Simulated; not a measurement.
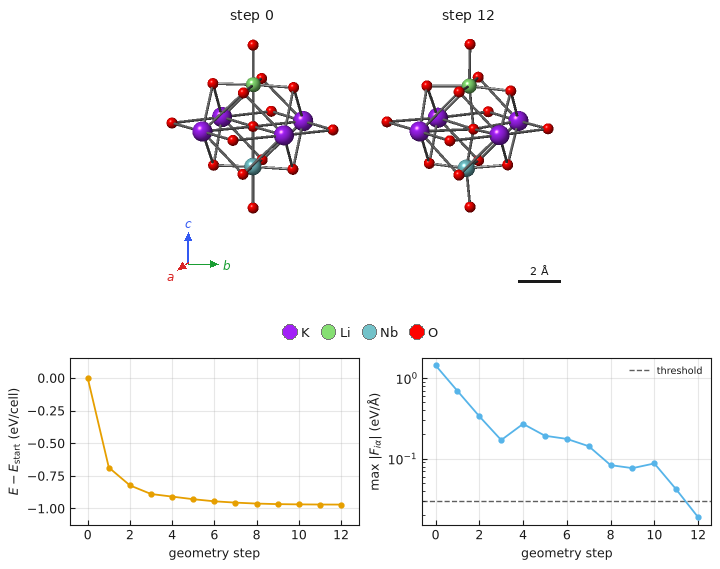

First and last geometry of a relaxation of a defect cell of composition K8Li2Nb6O24, with the history of the run. Style: ball-and-stick. Shown: the atoms within 4.2 Å of the atom that moves most (axes of the cell of the calculation (origin shifted)), slightly off an axis.

Theory: DFT, PBEsol, PAW, plane waves. Set-up: plane-wave cutoff 420 eV; k-point mesh 1 × 1 × 1; mesh shifted by (0.25, 0.25, 0.25); collinear spin; atoms relaxed in a fixed cell; force threshold 0.03 eV/Å; at most 80 steps.

Read the history and describe the run.

It converged. The energy falls by 0.970 eV per cell of the calculation in 12 geometry steps. Largest force component: 1.4 eV/Å at the start, 0.019 eV/Å at the end. An O atom moves most: 0.25 Å along [0 2 −1]. By element the largest moves are O 0.25 Å, Nb 0.15 Å, K 0.11 Å, Li 0.07 Å. The cell doesn't change. Among the contacts that change: K–O 2.854 → 2.629 Å, K–O 2.866 → 2.653 Å, K–O 2.872 → 2.687 Å, K–O 2.803 → 2.632 Å. Bond angles that change, for instance: O–Nb–O 90.9° → 72.5°, Li–O–Nb 179.4° → 163.8°, O–Nb–O 177.7° → 163.9°. The program noted that the starting moments weren't kept.

```tsv
step	E − E(0), meV/atom	largest force component, eV/Å
0	0.00	1.4411
1	-17.15	0.6931
2	-20.58	0.3361
3	-22.23	0.1704
4	-22.72	0.2705
5	-23.22	0.1928
6	-23.62	0.1762
7	-23.88	0.1430
8	-24.06	0.0833
9	-24.16	0.0764
10	-24.21	0.0874
11	-24.24	0.0416
12	-24.25	0.0188
```

Limits of the set-up: the periodic images lie only 8.0 Å apart, so the values are limited by the cell's size.

The PBEsol relaxation behind this (40 atoms in its input) took 17 s of wall time on one NVIDIA GB200 GPU, with 8 threads of Arm Neoverse V2. Command: `dft run in.yaml --threads 8 --pin off --max-ram 118750MiB --runs-dir r --events-out ev --progress --plain --backend cuda --devices 0, --max-vram 170GiB`. The host was shared, and the program was a development build.
